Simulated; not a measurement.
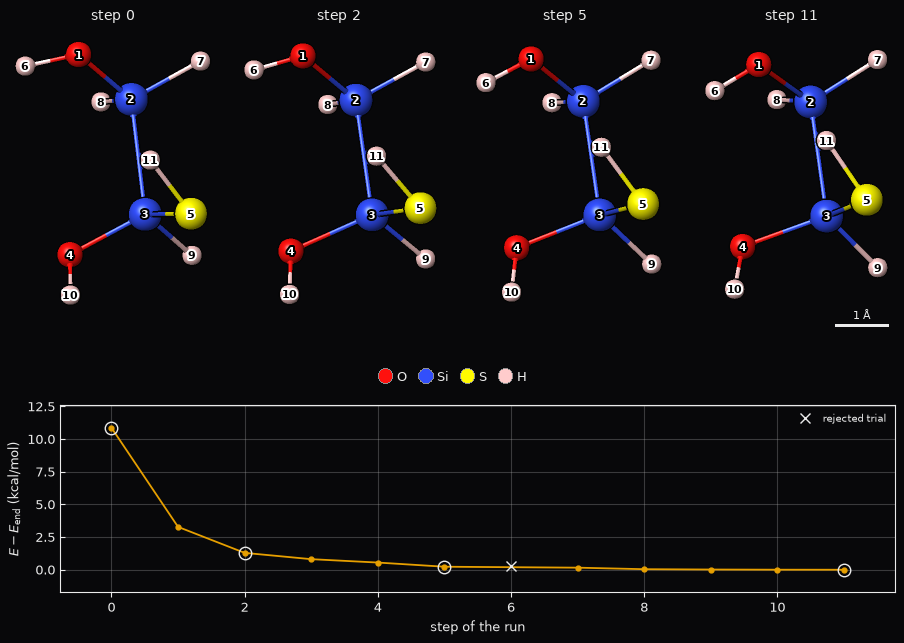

Frames of a relaxation of Si2H6SO2 (coarse preliminary run), marked on the history of the run. The picture is a ball-and-stick view, seen from a free direction.

The start comes from a force field.

Level of theory: RKS PBE-D4/def2-SVP. (force threshold 0.03 eV/Å; at most 200 steps)

Describe the path.

Answer. The atom that moves furthest after the best rigid fit is H6 (0.65 Å). By element the largest moves are H 0.65 Å, O 0.29 Å, S 0.27 Å, Si 0.09 Å. Near-neighbour distances that change, for instance: O1–Si2 1.604 → 1.702 Å, Si3–O4 1.617 → 1.694 Å, O1–H6 1.036 → 0.976 Å, Si3–S5 2.123 → 2.166 Å. Among the angles between lasting bonds that change: Si2–Si3–H9 109.0° → 122.2°, Si2–Si3–O4 110.8° → 100.9°, O1–Si2–Si3 110.5° → 101.7°. The energy falls by 10.9 kcal/mol in 10 accepted moves (11 points after the start). The largest force component goes from 3.5 to 0.017 eV/Å. The line search rejected the trial step at point 6 of the run, counted from 0. Cost: 16 s on 4 threads of Arm Neoverse V1, on a shared host. From step 0 to 2: H atoms move most (0.19 Å), energy −9.58 kcal/mol. From step 2 to 5: H6 moves most (0.33 Å), energy −1.06 kcal/mol. From step 5 to 11: H11 moves most (0.19 Å), energy −0.23 kcal/mol.

| step | E − E(0), kcal/mol | largest force component, eV/Å | note |
| --- | --- | --- | --- |
| 0 | 0.00 | 3.4673 |  |
| 1 | -7.59 | 1.5790 |  |
| 2 | -9.58 | 0.4462 |  |
| 3 | -10.06 | 0.2000 |  |
| 4 | -10.32 | 0.2448 |  |
| 5 | -10.64 | 0.1279 |  |
| 6 | -10.61 | 0.1880 | rejected |
| 7 | -10.72 | 0.0320 |  |
| 8 | -10.83 | 0.0495 |  |
| 9 | -10.86 | 0.0791 |  |
| 10 | -10.87 | 0.0481 |  |
| 11 | -10.87 | 0.0170 |  |
